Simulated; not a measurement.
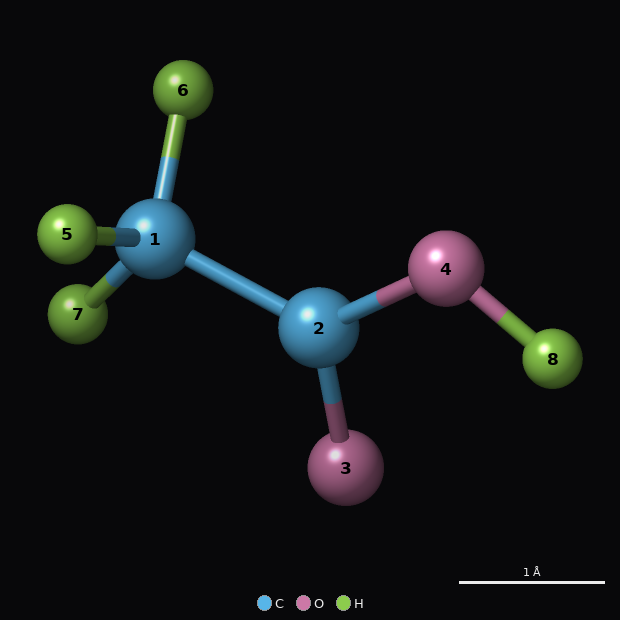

Source: calculation with the program.

Atoms carry their numbers in the input. Geometry: moved along internal coordinates away from the minimum.

List the bonds and their lengths.

| bond | length (Å) | order |
| --- | --- | --- |
| C1–C2 | 1.316 | single |
| C1–H5 | 1.092 | single |
| C1–H6 | 1.092 | single |
| C1–H7 | 1.087 | single |
| C2–O3 | 1.200 | double |
| C2–O4 | 1.346 | single |
| O4–H8 | 0.967 | single |

Run time: the PBE-D4/def2-TZVPP run behind this (8 atoms in its input) took 1.7 s on 4 threads (processor not recorded). The program was a development build.
